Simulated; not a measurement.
## SnC (honeycomb monolayer): the gap up the ladder of methods

Aim: the gap of SnC (honeycomb monolayer) at several levels of theory on one structure, with the time that each takes.

Program: an electronic-structure code. Level of theory: density functionals, hybrids and G0W0, plane waves, PAW. Results are calculated unless marked as measured.

## 1. The structure

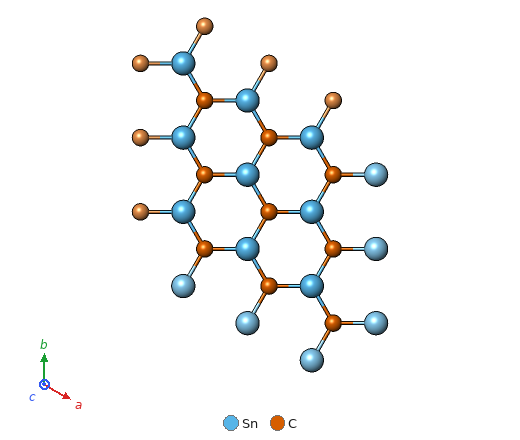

The starting structure, seen from above (tin blue, carbon orange). 3×3×1 cells are drawn. Some periodic images of atoms are drawn too.

The cell holds 2 atoms: 1 Sn and 1 C. Cell: a = 3.556 Å, b = 3.556 Å, c = 23.200 Å, α = 90.0°, β = 90.0°, γ = 120.0°. Vacuum lies along c.

Structure file:

```cif
data_structure
_symmetry_space_group_name_H-M 'P 1'
_symmetry_Int_Tables_number 1
_cell_length_a 3.5557
_cell_length_b 3.5557
_cell_length_c 23.2000
_cell_angle_alpha 90.000
_cell_angle_beta 90.000
_cell_angle_gamma 120.000
_cell_volume 254.03
loop_
_atom_site_label
_atom_site_type_symbol
_atom_site_fract_x
_atom_site_fract_y
_atom_site_fract_z
_atom_site_occupancy
Sn1 Sn 0.33333 0.66667 0.50000 1
C2 C 0.66667 0.33333 0.50000 1
```

The structure was relaxed with PBEsol-D3(BJ). The runs that relaxed it are not among those shown. The Coulomb interaction is cut off across the vacuum.

## 2. PBEsol on the 6×6×1 mesh

Levels along a band path, at the cheap level, show where the edges lie and whether the meshes to come will hold them.

This step: DFT, PBEsol, plane waves, PAW; PAW set soft_1.

The input, input.yaml:

```yaml
crystal:
  lattice:
    - [3.5557480659, 0.0, 0.0]
    - [-1.7778740329, 3.0793681545, 0.0]
    - [0.0, 0.0, 23.2]
  atoms:
    - { symbol: Sn, position: [0.3333333333, 0.6666666667, 0.5] }
    - { symbol: C, position: [0.6666666667, 0.3333333333, 0.5] }
  periodic: [true, true, false]
kpoints:
  mp_grid: { grid: [6, 6, 1] }
  band_path:
    path:
      - [0, 0, 0]
      - [0.5, 0, 0]
      - [0.3333333333333, 0.3333333333333, 0]
      - [0, 0, 0]
    npoints: 10
hamiltonian:
  xc: pbesol
  pseudopotentials: { kind: paw, paw: { folder: soft_1 }, xc_functional: pbe }
scf:
  occupations: { method: fermi_dirac, width: 0.02 }
  n_extra_bands: 4
output:
  eigenvalues: true
  write_density: true
  write_potential: true
  elf: true
  volumetric_format: npy
```

Launch:

```
> dft run input.yaml --threads 8 --pin off --max-ram 17510MiB --backend cpu --events-out ev --progress --plain --runs-dir out
```

Numbers of over 12 decimals in the logs are rounded to 6 here.

The program printed:

```text
scf.n_extra_bands = 4 over 9 filled bands (N_el = 18.0): the run solves 13 bands
Engine: dft, x86_64-unknown-linux-gnu
Pseudopotentials: kind: paw
Pseudopotential: Sn, paw, valence charge 14, recommended cutoff 420 eV (normal), soft_1/Sn.paw
Pseudopotential: C, paw, valence charge 4, recommended cutoff 420 eV (normal), soft_1/C.paw
Functional definition: PBEsol
  exchange = pbesol_x
  correlation = pbesol_c
Crystal: 2 atoms, lattice volume = 254.027 Å³
Basis set: ecut = 420 eV, 4907 PW (Γ)
Bands: 13, of which v1, the nominal top of the filled ones, is band 9 counted from 1 (8 counted from 0)
Symmetry: 12 space group operations
Space group: P-6m2 (ITA 187), of the structure as read, at distance tolerance 6.3e-5 Å
k-points: 7 of 36 (time reversal used)
Non-local potential: Sn, projectors of the file, l = 0: 2, l = 1: 2, l = 2: 2, l = 3: 1
Non-local potential: C, projectors of the file, l = 0: 2, l = 1: 2, l = 2: 1
PAW form: soft (Blöchl's): semilocal exchange-correlation on the pseudo side does not see the compensation charge
PAW frozen core: Sn, regenerated for the run's functional, and the local potential with it (the file was generated under x = pbe(κ = 0.804, μ = 0.219515), c = pbe(β = 0.066725))
PAW frozen core: C, regenerated for the run's functional, and the local potential with it (the file was generated under x = pbe(κ = 0.804, μ = 0.219515), c = pbe(β = 0.066725))
PAW one-centre angular grid: Sn, 590 points (default); XC on 64 Gauss nodes
PAW one-centre angular grid: C, 110 points (default); XC on 64 Gauss nodes
Initial density: superposition of atomic densities (neutral atoms: chi_scale 0, normalization atom)
Initial wavefunctions: pseudopotential atomic-orbital guess
Functional: x = pbesol(κ = 0.804, μ = 0.123457), c = pbesol(β = 0.046)
SCF iter   1: F=—  HF=-6196.218513 eV  |F-HF|=—  |Δ(HF+E_count)|=         —  Δρ=4.52e-2  dr2=9.25e0  ethr=3.10e-3  ⟨swp⟩=11.9  Hψ=878  notcnv=0
preconditioner: auto → none  [insulator: Δε(μ)=2.291 eV  Ē_g=18.774 eV  σ=0.020 eV  W_gap=1.00  n_scr=12 (ndim 8)  ℏωp=9.9 eV  f_vac=0.771  D(μ)=0.00/eV (n_scr^D=0)  ε∞_Penn≈1.3]
SCF iter   2: F=—  HF=-6194.739249 eV  |F-HF|=—  |Δ(HF+E_count)|=    1.48e0  Δρ=3.39e-2  dr2=3.74e0  ethr=3.10e-3  ⟨swp⟩=5.1  Hψ=347  notcnv=0
SCF iter   3: F=—  HF=-6193.800939 eV  |F-HF|=—  |Δ(HF+E_count)|=   9.38e-1  Δρ=6.50e-3  dr2=7.24e-2  ethr=3.10e-3  ⟨swp⟩=4.1  Hψ=271  notcnv=0
SCF iter   4: F=—  HF=-6193.793601 eV  |F-HF|=—  |Δ(HF+E_count)|=   7.34e-3  Δρ=2.38e-3  dr2=1.33e-2  ethr=4.02e-4  ⟨swp⟩=4.1  Hψ=209  notcnv=0
SCF iter   5: F=—  HF=-6193.789141 eV  |F-HF|=—  |Δ(HF+E_count)|=   4.46e-3  Δρ=7.93e-4  dr2=1.53e-3  ethr=7.39e-5  ⟨swp⟩=3.6  Hψ=200  notcnv=0
SCF iter   6: F=—  HF=-6193.788812 eV  |F-HF|=—  |Δ(HF+E_count)|=   3.29e-4  Δρ=1.17e-4  dr2=2.44e-5  ethr=8.49e-6  ⟨swp⟩=3.1  Hψ=202  notcnv=0
SCF iter   7: F=—  HF=-6193.788804 eV  |F-HF|=—  |Δ(HF+E_count)|=   8.08e-6  Δρ=5.01e-5  dr2=5.31e-6  ethr=1.36e-7  ⟨swp⟩=3.4  Hψ=221  notcnv=0
SCF iter   8: F=—  HF=-6193.788802 eV  |F-HF|=—  |Δ(HF+E_count)|=   2.03e-6  Δρ=1.57e-5  dr2=5.30e-7  ethr=2.95e-8  ⟨swp⟩=2.9  Hψ=180  notcnv=0
SCF iter   9: F=-6193.788802 eV  HF=-6193.788802 eV  |F-HF|=1.88e-8  |Δ(HF+E_count)|=   2.07e-7  Δρ=4.05e-6  dr2=3.09e-8  ethr=5.56e-10  ⟨swp⟩=6.7  Hψ=494  notcnv=0
SCF 1 converged in 9 iterations: F = -6193.788802 eV  dr2 = 3.09e-8
[...]
NSCF: frozen V_eff on 31 k-points
WARN: The output density's exchange-correlation potential varies sharply where the density is thin. Do not read a vacuum level from v_tot or v_xc, or from such a field of the output density. On a cell that repeats whose density bears no net charge and no dipole along the vacuum's axis use v_es (v_loc + v_h of the components); under efield.dipole_correction with no amplitude use v_es + v_field, which holds any externa [...]
SCF converged after 9 iterations
Free energy (F): -6193.788802 eV
Harris-Foulkes:  -6193.788802 eV  (|F-HF|=1.88e-8)
Internal energy: -6193.788802 eV  (E = F + TS)
E sigma→0 (E₀):  -6193.788802 eV
Fermi energy:    -4.027098 eV
--- Per-component energies (eV) ---
  E_band       = -333.490880
  E_kinetic    = 252.455586
  E_local      = -15032.639655  (includes V_loc(G=0)·N_el)
  E_nonlocal   = 170.999726
  E_hartree    = 7372.354830
  E_xc         = -169.468048
  E_vxc        = -135.722521  (∫ρ·V_xc dr)
  E_paw        = -4393.308117  (= ΣΔE_a)
  E_vpaw       = -333.293403  (= ΣTr[D̂ρ^β])
  E_aug_tail   = 0.000322  (compensation charges beyond the density's cutoff)
  E_ewald      = 5605.510614
  E_core_change = 0.305940  (= ΣΔE_core)
  E_smearing   = -0.000000  (= −TS)
  E_closure    = -0.000000  (closes the sum)
  Σ components = -6193.788802   (vs F -6193.788802, Δ=0.00e0)
--- Band table (eV; the first three rows and the last of 7) ---
  k-point 0: bands = [... 5 lower, -17.0771, -7.6958, -5.2198, -5.2198, -3.4537, -0.5281 (-0.5325°), -0.5072, 0.6082]
  k-point 1: bands = [... 5 lower, -16.7155, -7.3638, -7.2827, -5.8387, -2.2308, -0.3495 (-0.3505°), -0.0228, 0.8018]
  k-point 2: bands = [... 5 lower, -15.6725, -10.2559, -6.8076, -6.1621, -1.6973, -1.1998, 0.6754, 1.6387]
  k-point 6: bands = [... 5 lower, -14.1019, -11.8351, -9.3818, -4.6144, -2.5402, 0.7164, 1.7690, 2.7285]
  ° read free of the cell's end (the report's vacuum.weakly_bound_levels)
```

The job ended after 1.1 s (8 threads of AMD EPYC 7B13 (Zen 3), shared host; peak memory 0.54 GiB).

In the SCF lines HF is the Harris–Foulkes energy and dr2 the Hartree energy of the density residual, in eV; the loop may stop once dr2 is under the threshold and the program's other checks hold. Hψ counts applications of the Hamiltonian.

This step gave:

```yaml
filled_bands: 9
gap: 1.161 eV
valence_top_at: K
conduction_bottom_at: Γ
least_direct_gap: 1.766 eV
cell_height: 23.2 Å
thickness_between_outer_atoms: 0 Å
ionisation_potential_top_face: 4.614 eV
electron_affinity_top_face: 3.454 eV
```

The gap is indirect, with the least direct gap 0.61 eV higher.

## 3. PBEsol+SOC on the 6×6×1 mesh

Spin-orbit coupling can split or shift the edges; a non-collinear run measures by how much.

This step: DFT, PBEsol with spin-orbit coupling, plane waves, PAW; PAW set soft_1.

The input, input.yaml:

```yaml
crystal:
  lattice:
    - [3.5557480659, 0.0, 0.0]
    - [-1.7778740329, 3.0793681545, 0.0]
    - [0.0, 0.0, 23.2]
  atoms:
    - { symbol: Sn, position: [0.3333333333, 0.6666666667, 0.5] }
    - { symbol: C, position: [0.6666666667, 0.3333333333, 0.5] }
  periodic: [true, true, false]
kpoints:
  mp_grid: { grid: [6, 6, 1] }
  band_path:
    path: [[0.0, 0.0, 0.0], [0.5, 0.0, 0.0], [0.3333333333, 0.3333333333, 0.0]]
    npoints: 1
hamiltonian:
  xc: pbesol
  pseudopotentials: { kind: paw_fr, paw: { folder: soft_1 }, xc_functional: pbe }
scf:
  occupations: { method: fermi_dirac, width: 0.02 }
  n_extra_bands: 8
magnetization:
  noncollinear: true
  spin_orbit: true
output:
  eigenvalues: true
```

The program printed:

```text
[...]
non-collinear run that drives no moment, with spin-orbit: no starting moment large enough to seed its density (crystal.atoms[].spin), no starting occupations that ask for one, no magnetisation constraint and no magnetic field, so the semilocal B_xc is pinned to zero
Crystal: 2 atoms, lattice volume = 254.027 Å³
Basis set: ecut = 420 eV, 4907 PW (Γ)
Bands: 26, of which v1, the nominal top of the filled ones, is band 18 counted from 1 (17 counted from 0)
Symmetry: 12 space group operations + 12 with time reversal
[...]
k-points: 7 of 36 (time reversal used)
Projection manifold: j_resolved (fully-relativistic pseudo-atomic orbitals)
[...]
SCF iter   1: F=—  HF=-6198.299079 eV  |F-HF|=—  |Δ(HF+E_count)|=         —  Δρ=4.51e-2  dr2=9.19e0  dr2_m=0.00e0 (ungated)  ethr=3.10e-3  |M|=0.00e0 ∫|m|=0.00e0 μB  |m|>n=0.0e0 m-floor=0.0e0 τ_xc=0.0e0  β_m=0.30  ⟨swp⟩=17.4  Hψ=1894  notcnv=0
[...]
SCF converged after 7 iterations
Magnetization: |M| = 0.0000 μB,  M = (+0.0000, +0.0000, +0.0000) μB
Absolute magnetization: 0.0000 μB (∫|m|)
  site 0: m = (+0.0000, +0.0000, +0.0000) μB, |m| = 0.0000 μB  (R = 0.85 Å)
  site 1: m = (+0.0000, +0.0000, +0.0000) μB, |m| = 0.0000 μB  (R = 0.85 Å)
Free energy (F): -6195.884234 eV
[...]
Internal energy: -6195.884234 eV  (E = F + TS)
E sigma→0 (E₀):  -6195.884234 eV
Fermi energy:    -4.026145 eV
[...]
--- Band table (eV; the first three rows and the last of 7) ---
  k-point 0: bands = [... 14 lower, -5.2875, -5.2875, -5.1660, -5.1660, -3.4508, -3.4508, -0.5263 (-0.5307°), -0.5263 (-0.5307°), ... 4 higher]
  k-point 1: bands = [... 14 lower, -7.2514, -7.2514, -5.8410, -5.8410, -2.2311, -2.2311, -0.3522 (-0.3531°), -0.3522 (-0.3531°), ... 4 higher]
  k-point 2: bands = [... 14 lower, -6.8280, -6.8280, -6.1560, -6.1560, -1.7025, -1.7025, -1.1987, -1.1987, ... 4 higher]
  k-point 6: bands = [... 14 lower, -9.5111, -9.2718, -4.6231, -4.6097, -2.5574, -2.5457, 0.7160, 0.7199, ... 4 higher]
  ° read free of the cell's end (the report's vacuum.weakly_bound_levels)
```

Elapsed: 2.7 s, on 8 threads; peak memory 1 GiB.

This step gave:

| Quantity | Value |
| --- | --- |
| gap | 1.159 eV |
| valence top at | K |
| conduction bottom at | Γ |
| least direct gap | 1.715 eV |
| cell height | 23.2 Å |
| thickness between outer atoms | 0 Å |
| ionisation potential (top face) | 4.610 eV |
| electron affinity (top face) | 3.451 eV |

The gap is that of PBEsol.

## 4. HSE06 on the 6×6×1 mesh

The screened hybrid is the usual rung above semilocal functionals: a quarter of exact exchange, cut off beyond a few ångström.

This step: DFT, HSE06, plane waves, PAW; PAW set soft_1.

input.yaml, the sections that differ from step 3:

```yaml
hamiltonian:
  xc: hse06
  pseudopotentials: { kind: paw, paw: { folder: soft_1 } }
scf:
  occupations: { method: fixed }
  n_extra_bands: 4
# crystal, kpoints, output: as in step 3
# magnetization: removed
```

The program printed:

```text
[...]
davidson cushion auto → on  (no smearing: the cushion is to keep the highest requested band from converging to the state above it; pin scf.eigensolver.cushion to override)
Crystal: 2 atoms, lattice volume = 254.027 Å³
Basis set: ecut = 420 eV, 4907 PW (Γ)
Bands: 13, of which v1, the nominal top of the filled ones, is band 9 counted from 1 (8 counted from 0)
Symmetry: 12 space group operations
[...]
k-points: 7 of 36 (time reversal used)
[...]
--- Band table (eV; the first three rows and the last of 7) ---
  k-point 0: bands = [... 5 lower, -18.7139, -8.3171, -5.5783, -5.5783, -2.9170, -0.3743, -0.3644, 0.7530]
  k-point 1: bands = [... 5 lower, -18.3208, -7.8514, -7.8379, -6.2421, -1.7277, -0.0713, 0.2007, 1.0229]
  k-point 2: bands = [... 5 lower, -17.2000, -11.0171, -7.2926, -6.5920, -1.0647, -0.6629, 0.9462, 1.7028]
  k-point 6: bands = [... 5 lower, -15.5981, -12.6474, -10.0576, -4.9113, -2.0834, 1.6068, 2.2067, 3.3784]
  the weakly bound empty levels are not read free of the cell's end (exact_exchange)
[key lines of the parts left out:]
Free energy (F): -6276.635854 eV
Fermi energy:    -4.911289 eV
```

Elapsed: 17 s, on 8 threads; peak memory 2.8 GiB.

Numbers from this step:

```yaml
gap: 1.994 eV
valence_top_at: K
conduction_bottom_at: Γ
least_direct_gap: 2.661 eV
ionisation_potential_top_face: 4.911 eV
electron_affinity_top_face: 2.917 eV
```

The gap stands +0.83 eV against PBEsol.

## 5. G0W0@PBEsol, 6×6×1 mesh, 374 empty bands, screening to 75 eV, PAW set soft_1 files

G0W0 replaces the xc potential by the self-energy, built once from these orbitals. Only a window of levels is corrected, while the sums run over the empty bands that the input names. This step takes PAW set soft_1 files.

This step: G0W0 on PBEsol, plane waves, PAW; PAW set soft_1.

The input, input.yaml:

```yaml
crystal:
  lattice:
    - [3.5557480659, 0.0, 0.0]
    - [-1.7778740329, 3.0793681545, 0.0]
    - [0.0, 0.0, 23.2]
  atoms:
    - { symbol: Sn, position: [0.3333333333, 0.6666666667, 0.5] }
    - { symbol: C, position: [0.6666666667, 0.3333333333, 0.5] }
  periodic: [true, true, false]
kpoints:
  mp_grid: { grid: [6, 6, 1] }
hamiltonian:
  xc: pbesol
  pseudopotentials: { kind: paw, paw: { folder: soft_1 }, xc_functional: pbe }
scf:
  occupations: { method: fixed }
  convergence: { dr2_threshold: 1.0e-10 }
gw:
  n_empty_bands: 374
  ecut_chi: 75.0
  qp_bands: [v2, c2]
  qp_kpoints: band_edges
  screening: { model: contour_deformation }
```

The program printed:

```text
[...]
Crystal: 2 atoms, lattice volume = 254.027 Å³
Basis set: ecut = 420 eV, 4907 PW (Γ)
Bands: 13, of which v1, the nominal top of the filled ones, is band 9 counted from 1 (8 counted from 0)
Symmetry: 12 space group operations
[...]
k-points: 7 of 36 (time reversal used)
[...]
1    11     -0.3496    -3.7368    -2.8529    -6.9657  0.7340     0.0292     0.0262  root
[...]
6     8     -9.3819   -17.1110     3.2295   -13.4151  0.6287    -9.8690    -9.8483  root
     6     9     -4.6145   -15.4657     1.4576   -13.6021  0.6900    -5.0277    -5.0204  root
     6    10     -2.5403    -6.9125    -3.2554   -10.6356  0.7306    -2.0624    -2.0727  root
     6    11      0.7163    -8.6829    -5.0127   -14.4767  0.6514     1.5493     1.4975  root
[key lines of the parts left out:]
SCF converged after 11 iterations
Free energy (F): -6193.788802 eV
Fermi energy:    -4.614515 eV
```

It took 51 s on 8 threads; peak memory 4.6 GiB.

This step gave:

```
bands summed                                 : 383
plane waves in the screening matrix          : 399
G0W0 gap on the mesh                         : 2.284 eV
k of the valence top                         : 0.3333, 0.3333, 0
k of the conduction bottom                   : 0, 0, 0
starting gap on the mesh                     : 1.161 eV
least direct G0W0 gap on the computed points : 2.860 eV
```

The gap on the mesh goes from 1.16 eV to 2.28 eV, a correction of +1.12 eV. Between the two edge states, bare exchange in place of the xc potential would open the gap by 5.91 eV, and correlation takes back 4.79 eV.

## 6. Gap and cost by level

Times are wall times on 8 threads of AMD EPYC 7B13 (Zen 3), shared host, good to a factor of about two. G0W0 rows are gaps on the mesh, lowered by the amount that the mesh misses the start's edges, a rough step that assumes the same correction there, and left as they are where G0W0 moved an edge. Each GW time includes its own self-consistent start, and the row with a band path holds that path's cost.

| level | mesh | empty bands, cutoff | gap (eV) | least direct gap (eV) | time |
| --- | --- | --- | --- | --- | --- |
| PBEsol | 6×6×1 | - | 1.16 | 1.77 | 1.1 s |
| PBEsol+SOC | 6×6×1 | - | 1.16 | 1.72 | 2.7 s |
| HSE06 | 6×6×1 | - | 1.99 | 2.66 | 17 s |
| G0W0@PBEsol | 6×6×1 | 374, 75 eV | 2.28 | - | 51 s |

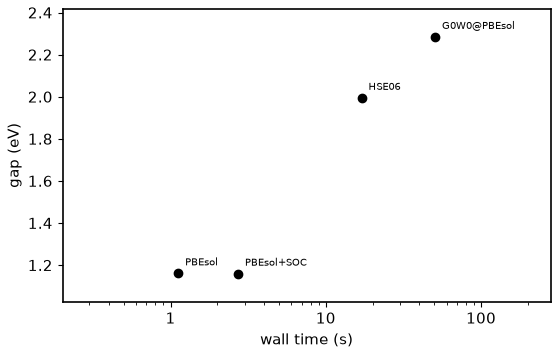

Gap against wall time for each level.

## 7. Outcome

| Property | Result |
| --- | --- |
| PBEsol | 1.16 eV |
| PBEsol+SOC | 1.16 eV |
| HSE06 | 1.99 eV |
| G0W0@PBEsol | 2.28 eV (383 bands) |
| how G0W0 is read | gap on the mesh, lowered by the amount that the mesh misses the start's edges, a rough step that assumes the same correction there |
| known limits | not at the basis limit; coarse mesh for a sheet; no spin-orbit coupling |

**Reading.** No functional comes within 0.25 eV of G0W0@PBEsol. Of the functionals, HSE06 lies nearest G0W0@PBEsol (−0.29 eV), at 0.34 times its time. Spin-orbit coupling changes the PBEsol gap by −0.002 eV; only rows marked SOC hold it. Bands and cutoff are finite, so the gap is not at the basis limit. The miss can reach some tenths of an eV and take either sign; the mesh is an error of its own. The mesh in the plane is coarse for a sheet; gap and any exciton binding can still move on denser ones.

[Paths, hosts, dates, memory and timing lines, banners, echoed tables and standing remarks are left out of the program output.]

[Logs are printed without paths, hosts, clocks, repeated set-up lines and the standing remarks that a program may print on its own settings, such as how far it seeks lower states.]

[Runs of the session that timed out or met a known fault of the program may be left out.]

[Cells called generated may have been cut or substituted from an entry of the Crystallography Open Database or the Materials Project.]

[Hosts, paths, dates, database ids (printed as entryN), source tags and the programs' standing remarks are cut or masked in the printed files.]
